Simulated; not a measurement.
# Stack of Nb2NOS MXene under W2CO2 MXene, shifted by two thirds of the diagonal in a perpendicular field

What dipole does a perpendicular field induce in the stack of Nb2NOS MXene under W2CO2 MXene, shifted by two thirds of the diagonal? A positive field points along +c.

Main program and level: unnamed code; plane-wave DFT, PBE-D3(BJ), built-in PAW.

### Step 1. Starting point

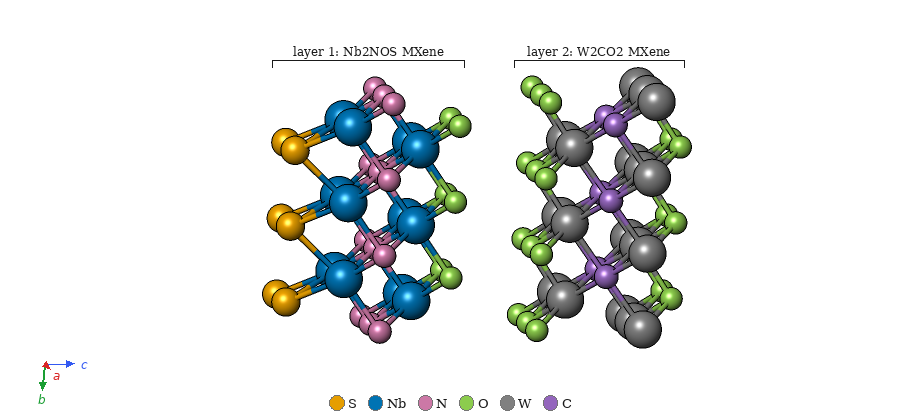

Start, viewed from the side, with the c axis across the page; sulfur orange, niobium blue, nitrogen pink, oxygen green, tungsten grey, carbon purple. 2×3×1 cells are drawn. Bonds to atoms that aren't drawn are left out. Some periodic images of atoms are drawn too.

The cell holds 10 atoms: 1 S, 2 Nb, 1 N, 3 O, 2 W and 1 C. Its edges and angles: a = 3.102 Å, b = 3.102 Å, c = 56.993 Å, α = 90.0°, β = 90.0°, γ = 120.0°. Regions: layer 1: Nb2NOS MXene, 5 atoms (1 S, 2 Nb, 1 N and 1 O); layer 2: W2CO2 MXene, 5 atoms (2 O, 2 W and 1 C). Vacuum lies along c.

### Step 2. Relaxation

The starting cell is a guess, so the in-plane lattice and the atoms are relaxed first, with the slab cut off from its images along the normal.

Input file input.yaml:

```yaml
crystal:
  lattice:
    - [3.102242, 0.0, 0.0]
    - [-1.551121, 2.6866203807, 0.0]
    - [0.0, 0.0, 56.9929630978]
  atoms:
    - { symbol: S, position: [0.3333333333, 0.6666666667, 0.3860125672] }
    - { symbol: Nb, position: [0.6666666667, 0.3333333333, 0.4174999343], spin: 1.0 }
    - { symbol: "N", position: [0.0, 0.0, 0.4388169757] }
    - { symbol: Nb, position: [0.3333333333, 0.6666666667, 0.4601340172], spin: 1.0 }
    - { symbol: O, position: [0.6666666667, 0.3333333333, 0.4809115025] }
    - { symbol: O, position: [0.0, 0.0, 0.5317949772] }
    - { symbol: W, position: [0.3333333333, 0.6666666667, 0.5512533981] }
    - { symbol: C, position: [0.6666666667, 0.3333333333, 0.572891205] }
    - { symbol: W, position: [0.0, 0.0, 0.5945290119] }
    - { symbol: O, position: [0.3333333333, 0.6666666667, 0.6139874328] }
  periodic: [true, true, false]
magnetization:
  spin_polarized: true
kpoints:
  mp_grid: { grid: [12, 12, 1] }
hamiltonian:
  xc: pbe
  dispersion: d3bj
scf:
  occupations: { method: fermi_dirac, width: 0.05 }
  convergence: { dr2_threshold: 1.0e-09 }
relax:
  f_tol: 0.004
  max_steps: 90
  cell: {}
output:
  write_potential: true
  write_density: true
  volumetric_format: npy
```

Launch:

```sh
$ dft run input.yaml --threads 4 --pin off --max-ram 12288MiB --backend cpu --events-out ev --progress --plain --runs-dir out
```

Numbers of over 12 decimals in the logs are rounded to 6 here.

The log of the run:

```text
Warning: relax.cell: scf.convergence.dr2_threshold = 1e-9 eV is looser than the 1.89151641791e-10 eV advised for a relaxation that steers and ends on the stress (1e-10 eV for each atom of the cell: 10, times the square of relax.cell.stress_2d_tol = 0.05 N/m over 23.0 Å (the atoms' height at the walk's start and 5 Å past either face), 2.175e-2 GPa, over a crystal's default 0.05). What an SCF threshold leaves in a stress goes as its square root, and in the free energy as the threshold itself, and one threshold admits the most on a small cell: [figures from the program's tests cut] Set scf.convergence.dr2_threshold to 1.89151641791e-10 eV or tighter. [rest of the remark cut]
Engine: dft, aarch64-unknown-linux-gnu
Pseudopotentials: kind: paw
Pseudopotential: S, paw, valence charge 6, recommended cutoff 420 eV (normal), S.paw
Pseudopotential: Nb, paw, valence charge 13, recommended cutoff 420 eV (normal), Nb.paw
Pseudopotential: N, paw, valence charge 5, recommended cutoff 420 eV (normal), N.paw
Pseudopotential: O, paw, valence charge 6, recommended cutoff 420 eV (normal), O.paw
Pseudopotential: W, paw, valence charge 14, recommended cutoff 420 eV (normal), W.paw
Pseudopotential: C, paw, valence charge 4, recommended cutoff 420 eV (normal), C.paw
Functional definition: PBE
  parameter kappa = 0.804
  parameter beta = 0.066725
  exchange = pbe_x(kappa = kappa, mu = beta*pi^2/3)
  correlation = pbe_c(beta = beta)
Crystal: 10 atoms, lattice volume = 475.011 Å³
Basis set: ecut = 420 eV, 9203 PW (Γ), exchange–correlation on 48×48×768 points (8 copies of the dense FFT grid, shifted against one another)
Bands: 55, of which v1, the nominal top of the filled ones, is band 44 counted from 1 (43 counted from 0)
Symmetry: 6 space group operations
Space group: P3m1 (ITA 156), of the structure as read, at distance tolerance 7.8e-5 Å
Magnetic group: BNS 156.49 (UNI 1279), of the structure as read, at distance tolerance 7.8e-5 Å
k-points: 19 of 144 (time reversal used)
Non-local potential: S, projectors of the file, l = 0: 2, l = 1: 2, l = 2: 2
Non-local potential: Nb, projectors of the file, l = 0: 3, l = 1: 2, l = 2: 2, l = 3: 1
Non-local potential: N, projectors of the file, l = 0: 2, l = 1: 2, l = 2: 1
Non-local potential: O, projectors of the file, l = 0: 2, l = 1: 2, l = 2: 1
Non-local potential: W, projectors of the file, l = 0: 3, l = 1: 2, l = 2: 2, l = 3: 1
Non-local potential: C, projectors of the file, l = 0: 2, l = 1: 2, l = 2: 1
PAW form: soft (Blöchl's): semilocal exchange-correlation on the pseudo side does not see the compensation charge
PAW one-centre angular grid: S, 110 points (default); XC on 64 Gauss nodes
PAW one-centre angular grid: Nb, 590 points (default); XC on 64 Gauss nodes
PAW one-centre angular grid: N, 110 points (default); XC on 64 Gauss nodes
PAW one-centre angular grid: O, 110 points (default); XC on 64 Gauss nodes
PAW one-centre angular grid: W, 590 points (default); XC on 64 Gauss nodes
PAW one-centre angular grid: C, 110 points (default); XC on 64 Gauss nodes
Starting moments: Σ|m| = 2 μB on 2 of 10 sites
Initial wavefunctions: pseudopotential atomic-orbital guess
Functional: x = pbe(κ = 0.804, μ = 0.219515), c = pbe(β = 0.066725)
SCF iter   1: F=—  HF=-33129.867424 eV  |F-HF|=—  |Δ(HF+E_count)|=         —  Δρ=4.46e-2 (↑4.46e-2 ↓4.23e-2)  dr2=6.98e1  dr2_m=1.36e-1  M=0.749 μB ∫|m|=0.889 μB  β_m=0.30  ethr=3.10e-3  ⟨swp⟩=14.3  Hψ=15063  notcnv=0  defer=1
Mixer restart at iter 1: flushing history
preconditioner: auto → LDOS  [metal: Δε(μ)=0.042 eV  Ē_g=10.703 eV  σ=0.050 eV  W_gap=0.21  n_scr=36 (ndim 8)  ℏωp=12.6 eV  f_vac=0.713  D(μ)=3.06/eV (n_scr^D=18)]
spin=Collinear: LDOS preconditioning applied to the charge; magnetization (m = ρ↑ − ρ↓) channel mixes plain (no charge-response kernel on spin).
SCF iter   2: F=—  HF=-33122.018192 eV  |F-HF|=—  |Δ(HF+E_count)|=    7.85e0  Δρ=2.31e-2 (↑2.31e-2 ↓2.15e-2)  dr2=2.38e1  dr2_m=7.94e-2  M=0.620 μB ∫|m|=0.765 μB  β_m=0.45  ethr=3.10e-3  ⟨swp⟩=5.1  Hψ=6423  notcnv=0  defer=74
SCF iter   3: F=—  HF=-33119.637084 eV  |F-HF|=—  |Δ(HF+E_count)|=    2.38e0  Δρ=6.54e-3 (↑6.54e-3 ↓5.72e-3)  dr2=9.03e-1  dr2_m=3.34e-2  M=0.246 μB ∫|m|=0.451 μB  β_m=0.55  ethr=3.10e-3  ⟨swp⟩=4.7  Hψ=5979  notcnv=0  defer=52
SCF iter   4: F=—  HF=-33119.719644 eV  |F-HF|=—  |Δ(HF+E_count)|=   8.26e-2  Δρ=3.10e-3 (↑3.10e-3 ↓2.64e-3)  dr2=1.35e-1  dr2_m=1.29e-2  M=0.180 μB ∫|m|=0.320 μB  β_m=0.73  ethr=1.04e-3  ⟨swp⟩=2.8  Hψ=3877  notcnv=0  defer=53
SCF iter   5: F=—  HF=-33119.789778 eV  |F-HF|=—  |Δ(HF+E_count)|=         —  Δρ=1.50e-3 (↑1.50e-3 ↓1.41e-3)  dr2=2.66e-2  dr2_m=5.91e-3  M=0.024 μB ∫|m|=0.084 μB  β_m=0.73  ethr=1.55e-4  ⟨swp⟩=3.3  Hψ=4712  notcnv=0  defer=49
SCF iter   6: F=—  HF=-33119.787579 eV  |F-HF|=—  |Δ(HF+E_count)|=   2.20e-3  Δρ=4.23e-4 (↑4.23e-4 ↓3.84e-4)  dr2=1.15e-3  dr2_m=5.51e-4  M=0.007 μB ∫|m|=0.034 μB  β_m=0.80  ethr=3.06e-5  ⟨swp⟩=3.1  Hψ=4579  notcnv=0  defer=49
SCF iter   7: F=—  HF=-33119.787860 eV  |F-HF|=—  |Δ(HF+E_count)|=   2.81e-4  Δρ=2.05e-4 (↑1.58e-4 ↓2.05e-4)  dr2=6.31e-4  dr2_m=1.01e-4  M=0.003 μB ∫|m|=0.015 μB  β_m=0.76  ethr=1.32e-6  ⟨swp⟩=4.2  Hψ=5321  notcnv=0  defer=45
SCF iter   8: F=—  HF=-33119.787825 eV  |F-HF|=—  |Δ(HF+E_count)|=   3.54e-5  Δρ=7.70e-5 (↑7.70e-5 ↓6.46e-5)  dr2=4.63e-5  dr2_m=1.67e-5  M=0.001 μB ∫|m|=0.007 μB  β_m=0.74  ethr=7.25e-7  ⟨swp⟩=3.1  Hψ=3644  notcnv=0  defer=45
SCF iter   9: F=—  HF=-33119.787835 eV  |F-HF|=—  |Δ(HF+E_count)|=   1.07e-5  Δρ=2.48e-5 (↑2.48e-5 ↓2.03e-5)  dr2=3.05e-6  dr2_m=1.67e-6  M=0.000 μB ∫|m|=0.002 μB  β_m=0.77  ethr=5.32e-8  ⟨swp⟩=3.3  Hψ=4897  notcnv=0  defer=45
SCF iter  10: F=—  HF=-33119.787836 eV  |F-HF|=—  |Δ(HF+E_count)|=   1.05e-6  Δρ=8.31e-6 (↑5.79e-6 ↓8.31e-6)  dr2=6.64e-7  dr2_m=1.03e-7  M=-0.000 μB ∫|m|=0.000 μB  β_m=0.72  ethr=3.51e-9  ⟨swp⟩=3.6  Hψ=5078  notcnv=0  defer=45
SCF iter  11: F=—  HF=-33119.787837 eV  |F-HF|=—  |Δ(HF+E_count)|=   3.61e-7  Δρ=2.22e-6 (↑2.22e-6 ↓1.76e-6)  dr2=3.35e-8  dr2_m=1.11e-8  M=-0.000 μB ∫|m|=0.000 μB  β_m=0.73  ethr=7.63e-10  ⟨swp⟩=3.1  Hψ=4284  notcnv=0  defer=45
SCF iter  12: F=—  HF=-33119.787837 eV  |F-HF|=—  |Δ(HF+E_count)|=   6.59e-8  Δρ=8.01e-7 (↑5.30e-7 ↓8.01e-7)  dr2=1.03e-8  dr2_m=1.31e-9  M=-0.000 μB ∫|m|=0.000 μB  β_m=0.74  ethr=3.85e-11  ⟨swp⟩=3.5  Hψ=5189  notcnv=0  defer=45
[...]
relax step  11: F+E_penalty+E_count = -33120.51919233 eV  Δ(F+E_penalty+E_count) = -6.580e-5 eV  max|allowed force component| = 1.403e-3 eV/Å  Δτ_max = 0.0004 Å  P = -0.001 N/m  Ω = 485.402 Å³  energy of the carried Pulay correction = -1.575e-4 eV  fix = [c, alpha, beta]  reactions: c -0.000 N/m  (6 SCF iters, accepted)
iter 1 solved again at ethr=9.41e-8 eV; its pass at ethr=3.10e-3 eV (dr2=8.19e-5 eV) is discarded
SCF iter   1: F=—  HF=-33120.519165 eV  |F-HF|=—  |Δ(HF+E_count)|=         —  Δρ=5.09e-6 (↑5.09e-6 ↓5.09e-6)  dr2=1.64e-8  dr2_m=6.78e-12  M=0.000 μB ∫|m|=0.000 μB  β_m=0.65  ethr=9.41e-8  ⟨swp⟩=7.9  Hψ=27368  notcnv=0
eigensolver tolerance schedule: the retry pair's looser diagonalisation over-reported the residual by 4997.69 of it (diagonalisation noise at 0.18 of the residual, at the tolerance the schedule requests for it); recorded, not acted on — ethr = c·dr2/N_el stays at c = 1.0e-1
preconditioner: auto → LDOS  [metal: Δε(μ)=0.038 eV  Ē_g=9.310 eV  σ=0.050 eV  W_gap=0.18  n_scr=32 (ndim 8)  ℏωp=12.5 eV  f_vac=0.736  D(μ)=2.53/eV (n_scr^D=16)]
spin=Collinear: LDOS preconditioning applied to the charge; magnetization (m = ρ↑ − ρ↓) channel mixes plain (no charge-response kernel on spin).
SCF iter   2: F=—  HF=-33120.519345 eV  |F-HF|=—  |Δ(HF+E_count)|=   1.80e-4  Δρ=1.83e-6 (↑1.82e-6 ↓1.83e-6)  dr2=8.19e-9  dr2_m=1.60e-12  M=0.000 μB ∫|m|=0.000 μB  β_m=0.54  ethr=1.88e-11  ⟨swp⟩=7.9  Hψ=10737  notcnv=0
SCF iter   3: F=—  HF=-33120.519373 eV  |F-HF|=—  |Δ(HF+E_count)|=   2.79e-5  Δρ=9.00e-7 (↑9.00e-7 ↓9.00e-7)  dr2=8.08e-10  dr2_m=6.66e-13  M=0.000 μB ∫|m|=0.000 μB  β_m=0.59  ethr=9.42e-12  ⟨swp⟩=3.8  Hψ=4061  notcnv=0
SCF iter   4: F=-33120.519391 eV  HF=-33120.519390 eV  |F-HF|=1.04e-6  |Δ(HF+E_count)|=   1.69e-5  Δρ=1.21e-7 (↑1.21e-7 ↓1.21e-7)  dr2=6.17e-11  dr2_m=1.05e-13  M=0.000 μB ∫|m|=0.000 μB  ethr=1.00e-12  ⟨swp⟩=17.2  Hψ=21555  notcnv=0
the starting moments were not kept: the SCF closed with an absolute magnetisation of 5.1e-7 μB, where they sum to 2 μB in size (2 sites). That is at most 0.1 of that sum. Measured as dr2_m measures the in/out step, that magnetisation stands 2.9e-14 eV from none, at or under the dr2_threshold of 1.0e-9 eV: it is no larger than a step whose dr2_m would equal this threshold.
SCF 12 converged in 4 iterations: F = -33120.519391 eV  dr2 = 6.17e-11
relax step  12: F+E_penalty+E_count = -33120.51939135 eV  Δ(F+E_penalty+E_count) = -1.990e-4 eV  max|allowed force component| = 1.399e-3 eV/Å  Δτ_max = 0.0000 Å  P = +0.001 N/m  Ω = 485.402 Å³  fix = [c, alpha, beta]  reactions: c +0.000 N/m  stress off target by 1.14e-3 N/m on what of the cell is left free  SCF on the basis re-selected at this cell (its energy is not comparable with the rows above)  (4 SCF iters)
basis re-selected at this cell: Δ(F+E_penalty+E_count) = -1.990e-4 eV, ΔP = +0.002 N/m vs the last step (what re-selecting the basis moved, of the pressure what is left beyond the Pulay correction that the steps carried, after the strain that the cell walked since its last selection, with what the two solves' SCF thresholds leave and, on support functions, any second-order correction that the steps lacked; it is no m [...]
WARN: The output density's exchange-correlation potential varies sharply where the density is thin. Do not read a vacuum level from v_tot or v_xc, or from such a field of the output density. On a cell that repeats whose density bears no net charge and no dipole along the vacuum's axis use v_es (v_loc + v_h of the components); under efield.dipole_correction with no amplitude use v_es + v_field, which holds any externa [...]
SCF converged after 4 iterations
Magnetization: 0.0000 μB (43.5000 up, 43.5000 down)
Absolute magnetization: 0.0000 μB (∫|ρ↑−ρ↓|, with the PAW one-centre terms)
Spin contamination: 0.0000 ħ² per cell (⟨S²⟩ above its minimum at these occupations)
Per-site moments (μB) at R_I (Å): [(-4.7469020804059815e-8, 1.013141), (5.603948162859335e-8, 0.907756), (-1.0663353004409472e-7, 0.882552), (7.268082857301384e-8, 0.863053), (-2.1561832828761157e-8, 0.863053), (-1.498412365949151e-9, 0.878599), (-5.3143723090818716e-9, 0.872248), (-2.3547399585336386e-9, 0.872248), (2.5007611370248473e-9, 0.872594), (5.5976529859117776e-9, 0.878571)]
Free energy (F): -33120.519391 eV
Harris-Foulkes:  -33120.519390 eV  (|F-HF|=1.04e-6)
Internal energy: -33120.498396 eV  (E = F + TS)
E sigma→0 (E₀):  -33120.508894 eV
Entropy (-TS):   -0.020995 eV (-2.099 meV/atom)
Fermi energy:    -5.607484 eV
--- Per-component energies (eV) ---
  E_band       = -2285.650398
  E_kinetic    = 2549.901103
  E_local      = -795249.274636  (includes V_loc(G=0)·N_el)
  E_nonlocal   = 479.534656
  E_hartree    = 395973.789999
  E_xc         = -1315.253823
  E_vxc        = -1414.295096  (∫ρ·V_xc dr)
  E_paw        = -24569.794647  (= ΣΔE_a)
  E_vpaw       = -599.104629  (= ΣTr[D̂ρ^β])
  E_aug_tail   = 0.007254  (compensation charges beyond the density's cutoff)
  E_ewald      = 389013.721099
  E_disp       = -3.129402  (pairwise vdW)
  E_smearing   = -0.020995  (= −TS)
  E_closure    = -0.000000  (closes the sum)
  Σ components = -33120.519391   (vs F -33120.519391, Δ=0.00e0)
--- Forces (eV/Å), atoms counted from 1 ---
  atom   1  S      0.00000000     0.00000000    -0.00000139
  atom   2  Nb     0.00000000    -0.00000000    -0.00040068
  atom   3  N      0.00000000     0.00000000     0.00107168
  atom   4  Nb     0.00000000    -0.00000000    -0.00010037
  atom   5  O      0.00000000    -0.00000000    -0.00059175
  atom   6  O      0.00000000     0.00000000    -0.00024168
  atom   7  W     -0.00000000    -0.00000000     0.00095598
  atom   8  C      0.00000000     0.00000000    -0.00139903
  atom   9  W      0.00000000     0.00000000     0.00069325
  atom  10  O      0.00000000    -0.00000000     0.00001455
  max |Σ_I F_I| component: 5.61e-7 eV/Å
--- 2D stress c σ (N/m, compression-positive) ---
        0.001137       0.000000      -0.000000
        0.000000       0.001137      -0.000000
       -0.000000      -0.000000       0.000000
  P = ½ c Tr σ = 0.0011 N/m
--- Band table (eV; the first three rows and the last of 38) ---
  k-point 0 ↑: bands = [... 40 lower, -7.0194, -7.0194, -6.6051, -6.6051, -6.3885, -6.2735, -4.8106, -4.8106, ... 7 higher]
  k-point 1 ↑: bands = [... 40 lower, -7.5095, -7.3122, -6.6793, -6.2143, -6.1951, -5.9864, -4.7441, -4.7057, ... 7 higher]
  k-point 2 ↑: bands = [... 40 lower, -7.5081, -7.1196, -6.8757, -5.8317, -5.7615, -5.4926, -4.7475, -4.5333, ... 7 higher]
  k-point 18 ↓: bands = [... 40 lower, -6.3006, -6.2479, -6.2354, -5.9377, -5.4528, -4.9514, -3.8929, -3.7401, ... 7 higher]
  the weakly bound empty levels are not read free of the cell's end (no_gap_told)
--- Relaxed structure (10 steps of the walk, 10 accepted, 2 SCFs on fresh bases) ---
  F+E_penalty+E_count = -33120.51939135 eV   max|allowed force component| = 1.399e-3 eV/Å   (the final SCF, on the basis selected at the relaxed cell)
  cell:  # Å, volume = 485.4019 Å³
    - [3.135991, 0, 0]
    - [-1.567995, 2.715848, 0]
    - [0, 0, 56.9929630978]
  atoms:
    - { symbol: S, position: [0.333333, 0.666667, 0.395284] }
    - { symbol: Nb, position: [0.666667, 0.333333, 0.424404] }
    - { symbol: N, position: [-2.220446049258348e-17, -1.3877787807813603e-17, 0.446351] }
    - { symbol: Nb, position: [0.333333, 0.666667, 0.466352] }
    - { symbol: O, position: [0.666667, 0.333333, 0.484749] }
    - { symbol: O, position: [-2.220446049258397e-17, -1.387778780781458e-17, 0.527278] }
    - { symbol: W, position: [0.333333, 0.666667, 0.546962] }
    - { symbol: C, position: [0.666667, 0.333333, 0.566128] }
    - { symbol: W, position: [-2.220446049258397e-17, -1.387778780781458e-17, 0.585322] }
    - { symbol: O, position: [0.333333, 0.666667, 0.605003] }
```

Elapsed: 8.4 min, on 4 threads of Arm Neoverse V1, shared host; peak memory 1.5 GiB.

The steps of the relaxation:

```
step  energy less that of the first step (eV)  largest force component (eV/Å)  volume (Å³)
   1                                   0.0000                          2.4345       475.01
   2                                  -0.6019                          0.6173       484.22
   3                                  -0.6754                          0.4913       483.20
   4                                  -0.7174                          0.1640       484.67
   5                                  -0.7204                          0.0953       485.47
   6                                  -0.7223                          0.0301       485.31
   7                                  -0.7234                          0.0176       485.24
   8                                  -0.7234                          0.0033       485.18
  9*                                  -0.7315                          0.0033       485.18
  10                                  -0.7313                          0.0063       485.49
  11                                  -0.7314                          0.0014       485.40
 12*                                  -0.7316                          0.0014       485.40
```

Relaxation steps marked * repeat the geometry before them on a plane-wave basis chosen anew for their cell, so energy and pressure can jump there.

The run keeps the 6 symmetry operations that it works with, so distortions that break them were not tested.

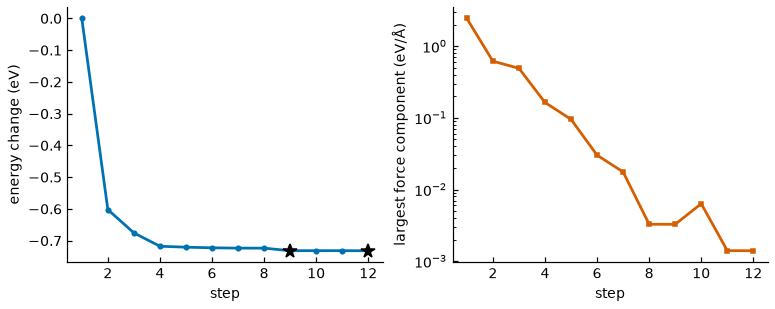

Energy and largest force along the relaxation. Stars mark steps on a basis chosen anew.

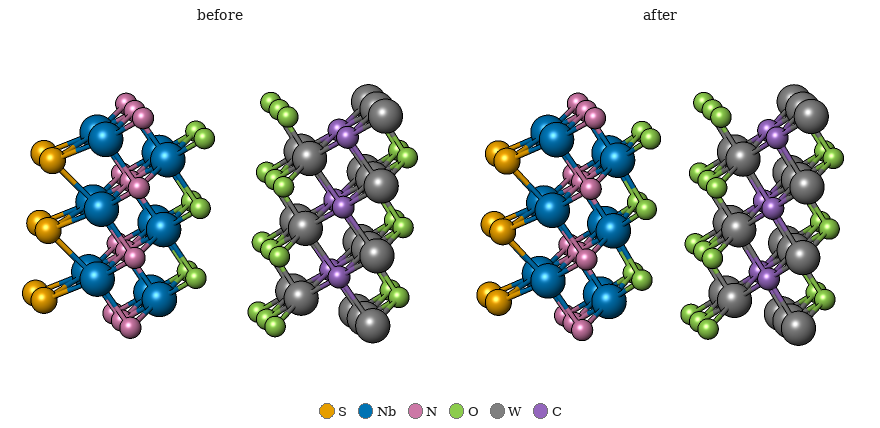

The structure before and after the relaxation, drawn at the same scale. Bonds to atoms that aren't drawn are left out.

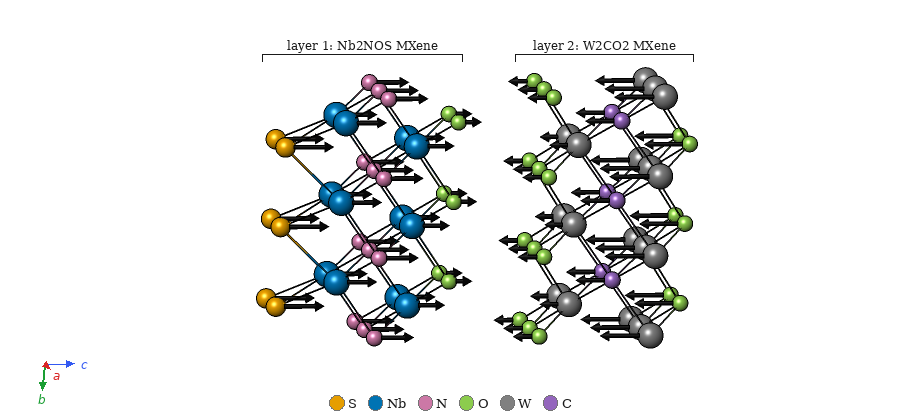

Displacements in the relaxation, exaggerated, measured against the changing cell; the longest in the cell stands for 0.53 Å. Bonds to atoms that aren't drawn are left out. 2×3×1 cells are drawn. Some periodic images of atoms are drawn too.

| cell as run | before | after | change |
| --- | --- | --- | --- |
| a (Å) | 3.102 | 3.136 | +1.1 % |
| b (Å) | 3.102 | 3.136 | +1.1 % |

The atoms that moved most (Å, along periodic axes as changes of fractional coordinates times the final cell, across vacuum about the mean position):

| atom | dx | dy | dz | length |
| --- | --- | --- | --- | --- |
| S1 | 0.000 | 0.000 | 0.528 | 0.528 |
| W9 | 0.000 | 0.000 | -0.525 | 0.525 |
| O10 | 0.000 | 0.000 | -0.512 | 0.512 |
| N3 | 0.000 | 0.000 | 0.429 | 0.429 |
| Nb2 | 0.000 | 0.000 | 0.393 | 0.393 |
| C8 | 0.000 | 0.000 | -0.385 | 0.385 |
| Nb4 | 0.000 | 0.000 | 0.354 | 0.354 |
| O6 | 0.000 | 0.000 | -0.257 | 0.257 |

This step gave:

* energy at zero smearing: -33120.5089 eV

The lattice constant a goes from 3.102 to 3.136 Å.

(Continued in part 2 of 3.)

[Logs are printed without paths, hosts, clocks, repeated set-up lines and the standing remarks that a program may print on its own settings, such as how far it seeks lower states.]

[Hosts, paths, dates, database ids (printed as entryN), source tags and the programs' standing remarks are cut or masked in the printed files.]

[Maps of the electrostatic potential energy from the program leave out the sawtooth potential of an applied field or a dipole correction, so their vacuum need not be flat; planar profiles and work functions include it.]
